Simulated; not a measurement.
# BFH5N: reaction (ligand exchange), part 4 of 4

How high is the barrier for the reaction (ligand exchange)? Relax the two ends, then run a nudged elastic band between them. Meant to form: B1–H7, H8–F2; to break: B1–F2, H8–H7. The start is a guess near the saddle point, from which both ends are pulled out.

RKS B3LYP/def2-SVP. The steps go on from the part before.

## 9. Another band, settings changed

crystal.atoms is end A as relaxed above, and neb.final_atoms is end B, turned to lie on A. With 7 inner images the band has 9 in all. The start path is listed, through a guess of the saddle.

input.yaml

```yaml
crystal:
  periodic: [false, false, false]
  atoms:
    - { symbol: B, position_ang: [0.118747, -0.292989, -0.569294] }
    - { symbol: F, position_ang: [0.054627, 0.281154, 0.644048] }
    - { symbol: "N", position_ang: [1.364455, -0.553119, -1.136882] }
    - { symbol: H, position_ang: [2.238092, -0.327211, -0.673203] }
    - { symbol: H, position_ang: [1.470383, -0.982842, -2.04708] }
    - { symbol: H, position_ang: [-0.908595, -0.56911, -1.138314] }
    - { symbol: H, position_ang: [-0.167939, 2.781082, 2.700855] }
    - { symbol: H, position_ang: [-0.135968, 2.188535, 2.224068] }
basis:
  gaussian: { orbitals: def2-SVP }
hamiltonian:
  xc: b3lyp
neb:
  order_check: false
  images: 7
  f_tol: 0.5
  max_iterations: 60
  final_atoms:
    - { symbol: B, position_ang: [0.07934053, 0.44211171, -0.44939373] }
    - { symbol: F, position_ang: [0.05690656, 0.45557509, 2.40408624] }
    - { symbol: "N", position_ang: [1.25302724, -0.12084046, -0.92091341] }
    - { symbol: H, position_ang: [1.28428942, -1.02236758, -1.38391414] }
    - { symbol: H, position_ang: [2.16503792, 0.3069138, -0.80720673] }
    - { symbol: H, position_ang: [-0.97939719, -0.1084032, -0.60160294] }
    - { symbol: H, position_ang: [0.14224647, 1.53284383, 0.08528332] }
    - { symbol: H, position_ang: [0.03235104, 1.03966681, 1.67785938] }
  initial_path:
    images:
      - { positions_ang: [[0.118747, -0.292989, -0.569294], [0.054627, 0.281154, 0.644048], [1.364455, -0.553119, -1.136882], [2.238092, -0.327211, -0.673203], [1.470383, -0.982842, -2.04708], [-0.908595, -0.56911, -1.138314], [-0.167939, 2.781082, 2.700855], [-0.135968, 2.188535, 2.224068]] }
      - { positions_ang: [[0.08708175, -0.21532214, -0.41359702], [0.05398506, 0.2639088, 0.91079721], [1.34964444, -0.44326173, -1.04251738], [2.1130395, -0.51253964, -0.73408483], [1.54543545, -0.54930512, -1.82482215], [-0.94613423, -0.43184696, -0.97961692], [-0.0976369, 2.45392871, 2.1135749], [-0.07161307, 1.95993807, 1.97446419]] }
      - { positions_ang: [[0.05541651, -0.13765527, -0.25790004], [0.05334313, 0.2466636, 1.17754641], [1.33483389, -0.33340446, -0.94815275], [1.987987, -0.69786828, -0.79496666], [1.6204879, -0.11576825, -1.60256431], [-0.98367347, -0.29458392, -0.82091984], [-0.0273348, 2.12677543, 1.52629481], [-0.00725814, 1.73134114, 1.72486037]] }
      - { positions_ang: [[0.02375126, -0.05998841, -0.10220306], [0.05270119, 0.22941841, 1.44429562], [1.32002333, -0.22354718, -0.85378813], [1.8629345, -0.88319692, -0.85584849], [1.69554035, 0.31776863, -1.38030646], [-1.0212127, -0.15732088, -0.66222276], [0.04296729, 1.79962214, 0.93901471], [0.05709679, 1.50274422, 1.47525656]] }
      - { positions_ang: [[-0.00791399, 0.01767846, 0.05349392], [0.05205925, 0.21217321, 1.71104482], [1.30521278, -0.11368991, -0.7594235], [1.73788199, -1.06852557, -0.91673032], [1.77059279, 0.7513055, -1.15804862], [-1.05875194, -0.02005783, -0.50352567], [0.11326939, 1.47246886, 0.35173462], [0.12145172, 1.27414729, 1.22565275]] }
      - { positions_ang: [[0.01389964, 0.12378677, -0.07222799], [0.05327108, 0.27302368, 1.88430518], [1.29216639, -0.11547755, -0.79979598], [1.62448385, -1.05698607, -1.03352627], [1.86920407, 0.64020758, -1.07033815], [-1.03891325, -0.04214418, -0.52804499], [0.12051366, 1.4875626, 0.2851218], [0.09917655, 1.21552717, 1.33870441]] }
      - { positions_ang: [[0.03571327, 0.22989508, -0.19794991], [0.05448291, 0.33387415, 2.05756553], [1.27912001, -0.11726519, -0.84016846], [1.51108571, -1.04544657, -1.15032223], [1.96781536, 0.52910965, -0.98262767], [-1.01907456, -0.06423052, -0.5525643], [0.12775793, 1.50265634, 0.21850897], [0.07690138, 1.15690705, 1.45175607]] }
      - { positions_ang: [[0.0575269, 0.3360034, -0.32367182], [0.05569474, 0.39472462, 2.23082589], [1.26607363, -0.11905282, -0.88054093], [1.39768756, -1.03390708, -1.26711818], [2.06642664, 0.41801173, -0.8949172], [-0.99923587, -0.08631686, -0.57708362], [0.1350022, 1.51775009, 0.15189615], [0.05462621, 1.09828693, 1.56480772]] }
      - { positions_ang: [[0.07934053, 0.44211171, -0.44939373], [0.05690656, 0.45557509, 2.40408624], [1.25302724, -0.12084046, -0.92091341], [1.28428942, -1.02236758, -1.38391414], [2.16503792, 0.3069138, -0.80720673], [-0.97939719, -0.1084032, -0.60160294], [0.14224647, 1.53284383, 0.08528332], [0.03235104, 1.03966681, 1.67785938]] }
```

Launch:

```bash
dft run input.yaml --threads 1 --pin off --max-ram 2048MiB --backend cpu --events-out ev --progress --plain --runs-dir out
```

Standard output, cut to the lines that bear on the results:

```text
Warning: RAYON_NUM_THREADS=1 ignored (pool sized by the plan → 1); use --threads N
[...]
Functional definition: B3LYP
[...]
733 factors; integrals over basis functions are off by at most 3.2e-4 eV
[...]
mean field -4963.18148377 eV, -182.3935553633 hartree, gradient 3.7e-5 eV, S^2 0.000000; 0 other end points of the search recorded, 0 dependent functions left out
[...]
reference -4963.18172434 eV, -182.3935642041 hartree; 13, 13 occupied and 54, 54 virtual orbitals, 733 factors
[...]
Atom 4 at     1.669827     0.363650    -1.495531 Å, force     0.315823     0.103840     0.211229 eV/Å
Atom 5 at    -0.946999     0.042196    -0.540098 Å, force    -0.014221    -0.209114     0.089022 eV/Å
Atom 6 at     0.090358     1.675273     0.192906 Å, force    -0.017164    -0.070991    -0.340937 eV/Å
Atom 7 at     0.094352     0.957708     1.544460 Å, force    -0.012976    -0.230480     0.329554 eV/Å
Dipole moment:     0.070915     0.046824    -0.073568 e Å
this run last wrote the band of iteration 16 to <dir>
```

Wall time 97 s (1 thread of Intel Xeon 6975P-C (Granite Rapids), shared host); peak memory 0.14 GiB.

## 10. The band, image by image

The 7 inner images lie between the fixed ends 0 and 8. Energy is taken from image 0, and the path length is the program's own coordinate along the band.

| image | path (Å) | energy (eV) | B1–H7 (Å) | H8–F2 (Å) | B1–F2 (Å) | H8–H7 (Å) | band force (eV/Å) |
| --- | --- | --- | --- | --- | --- | --- | --- |
| 0 | 0.000 | 0.0000 | 4.50 | 2.48 | 1.34 | 0.76 | - |
| 1 | 0.871 | 0.0027 | 4.13 | 2.48 | 1.34 | 0.76 | 0.009 |
| 2 | 1.741 | 0.0128 | 3.63 | 2.51 | 1.34 | 0.76 | 0.004 |
| 3 | 2.610 | 0.0396 | 3.06 | 2.63 | 1.34 | 0.76 | 0.010 |
| 4 | 3.477 | 0.2696 | 2.29 | 2.28 | 1.35 | 0.76 | 0.064 |
| 5 | 4.345 | 1.6081 | 1.67 | 1.68 | 1.42 | 0.81 | 0.164 |
| 6* | 5.213 | 2.4774 | 1.25 | 0.96 | 1.90 | 1.53 | 0.396 |
| 7 | 6.083 | 1.5521 | 1.22 | 0.93 | 2.40 | 1.81 | 0.034 |
| 8 | 6.952 | 1.2937 | 1.22 | 0.93 | 2.85 | 1.67 | - |

The star marks the climbing image.

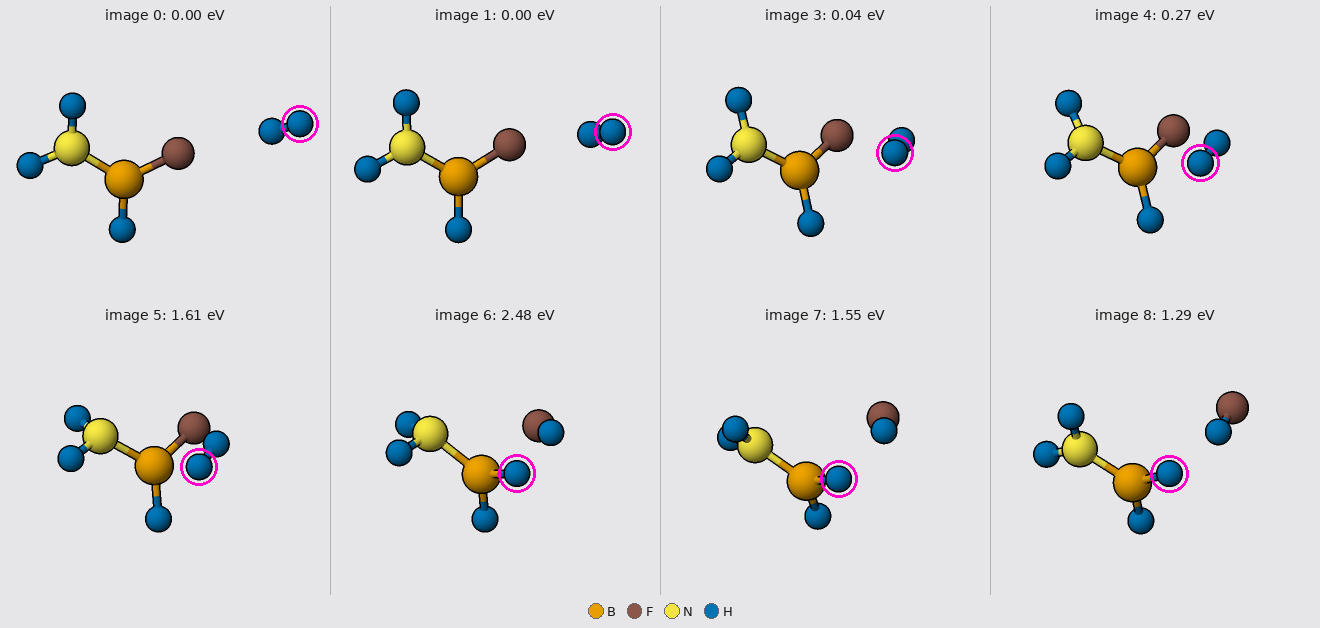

Snapshots along the band, viewed from a chosen angle. Ringed: H7. Sticks join atoms closer than a bonding distance in each image.

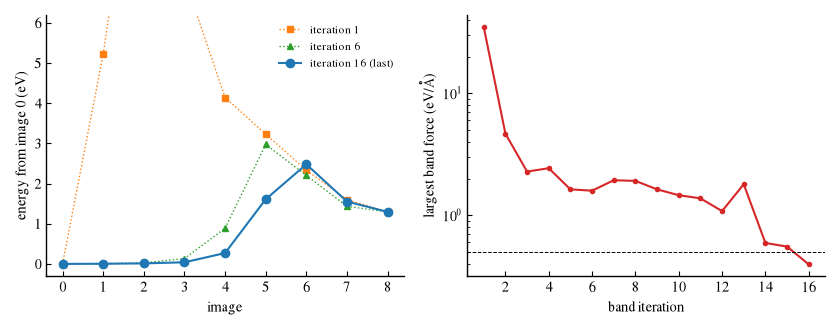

Left: energy of each image for early iterations and the last one (lines only join the points; early values far above the last band run off the scale). Right: the largest band force by iteration, with the threshold dashed.

## 11. What came out

The summary covers parts 1 to 4.

```
                                  quantity                                                      value
                                     end A                                   29 moves, 0.224 eV lower
                                     end B                                    5 moves, 0.062 eV lower
                          first band: band                          not converged after 60 iterations
first band: highest image of the last band           2.58 eV above image 0 (no barrier of the system)
                               second band  top 2.477 eV above image 0, 16 iterations, 7 inner images
               time, first and second band                                           5.6 min and 97 s
```

What this shows: In the first band: the band did not converge, so no barrier can be quoted. Its largest force still stood at 0.05 eV/Å, against a threshold of 0.03. By distance, end A alone has B1–F2, H7–H8 and end B alone has B1–H7, F2–H8. As for the second band: the force threshold is loose, so the band stops early.
